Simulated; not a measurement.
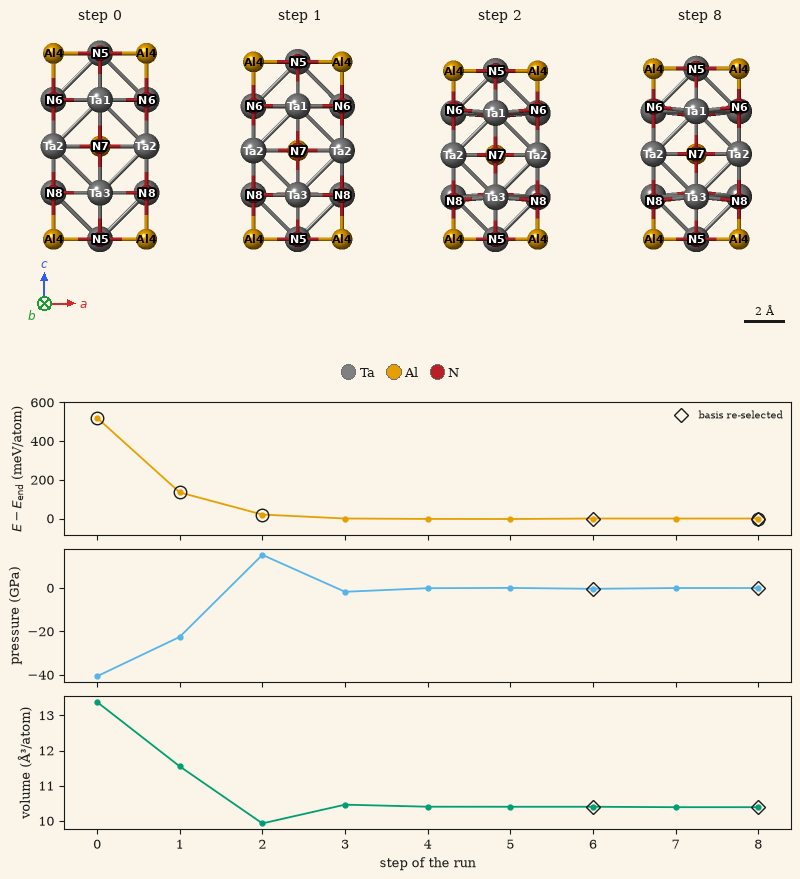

Frames of a relaxation of crystalline Ta3AlN4 (a generated structure, set up in I4/mmm) (coarse preliminary run), marked on the history of the run. A ball-and-stick model of the conventional cell (2 times the calculation's cell), seen along the b axis. Lengths and directions refer to the drawn axes.

Method: DFT PBE, scalar-relativistic, plane waves, PAW.

Input file:
```yaml
crystal:
  lattice:
    - [-2.37397613, 2.37397613, 4.74795226]
    - [2.37397613, -2.37397613, 4.74795226]
    - [2.37397613, 2.37397613, -4.74795226]
  atoms:
    - { symbol: Ta, position: [0.75, 0.25, 0.5] }
    - { symbol: Ta, position: [0.5, 0.5, 0.0] }
    - { symbol: Ta, position: [0.25, 0.75, 0.5] }
    - { symbol: Al, position: [0.0, 0.0, 0.0] }
    - { symbol: "N", position: [0.0, 0.5, 0.5] }
    - { symbol: "N", position: [0.75, 0.75, 0.0] }
    - { symbol: "N", position: [0.5, 0.0, 0.5] }
    - { symbol: "N", position: [0.25, 0.25, 0.0] }
basis:
  ecutwfc: 420
kpoints:
  mp_grid: { grid: [6, 6, 6] }
hamiltonian:
  xc: pbe
scf:
  occupations: { method: gaussian, width: 0.1 }
  lower_state_search: "off"
output:
  forces: true
  stress: true
  eigenvalues: true
relax:
  adjacent_minimum: "off"
  f_tol: 0.04
  max_steps: 70
  cell: { stress_tol: 0.4 }
```

Run as
```bash
dft run input.yaml --threads 1 --pin off --max-ram 2560MiB --backend cpu --events-out ev --progress --plain --runs-dir out
```

What happens along the run?

Answer. Over 6 accepted moves (8 points after the start) the energy falls by 521 meV per atom. The largest force component goes from 0.55 to 0.0022 eV/Å. The pressure goes from −40.62 to −0.02 GPa. The SCF was repeated twice at an unchanged geometry on a basis and grid sized afresh for the cell, which shifted the energy by 2.5 meV per atom at most. The largest moves relative to the cell, 0.23 Å, are those of N6 and N8. N6 goes along +c. Al and Ta stay in place. The drawn cell changes as follows: a = b 4.748 → 4.369 Å (−8.0 %), c 9.496 → 8.711 Å (−8.3 %); the volume changes by −22.3 %. Some distances before and after: Al4–N6 2.374 → 1.949 Å, Ta1–Ta2 3.357 → 3.084 Å, Ta1–Ta3 3.357 → 3.089 Å, Ta1–N5 2.374 → 2.178 Å. Bond angles that change, for instance: Ta1–N8–Ta1 180.0° → 168.0°, Ta1–N8–Ta2 90.0° → 84.0°, Ta1–N8–Al4 90.0° → 96.0°. The space group stays I4/mmm (No. 139). Energy changes below include the shifts from bases selected anew. From step 0 to 1: N atoms move most (0.02 Å), volume −13.7 %, energy −386 meV per atom. From step 1 to 2: N atoms move most (0.15 Å), volume −14.0 %, energy −115 meV per atom. From step 2 to 8: N atoms move most (0.05 Å), volume +4.6 %, energy −20.5 meV per atom.

Timing: the PBE cell relaxation behind this (8 atoms in its input) needed 2.2 min on one thread of Intel Xeon at 2.5 GHz (Skylake/Cascade Lake), with a peak memory of 0.47 GiB. The host was shared with other jobs. The program was a development build.
